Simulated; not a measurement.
# S on Pt(110): the work function

The potential energy of an electron, averaged over planes parallel to the surface, for a clean slab of Pt(110) and one with S on its upper face (PBE). Zero is each slab's Fermi level.

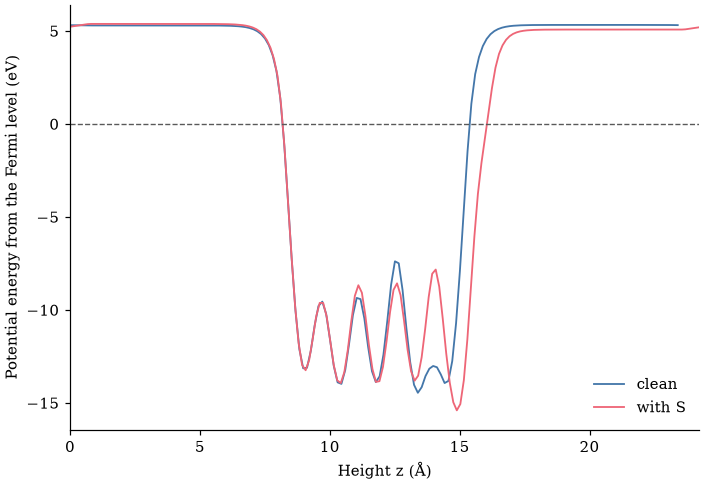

There is one S atom to 21.7 Å² of surface. S lowers the work function of the covered face from 5.32 to 5.07 eV; the bare lower face of the same slab stays at 5.38 eV. A drop means that the layer carries a dipole with its positive end outwards, of 0.03 e Å for each adsorbate. The slopes at the cell's edges are the counter-step of the dipole correction.

Unless a measurement is named, the values are calculated.

Measured cost of the runs behind these results (PBE, cutoff 420 eV), all on 4 threads of Arm Neoverse V1, shared host:

| run | formula | atoms | k-mesh | wall time |
| --- | --- | --- | --- | --- |
| relaxation of atoms | Pt | 5 | 8×11×1 | 40 s |
| relaxation of atoms and DOS | Pt10S | 22 | 4×6×1 | 8 min |
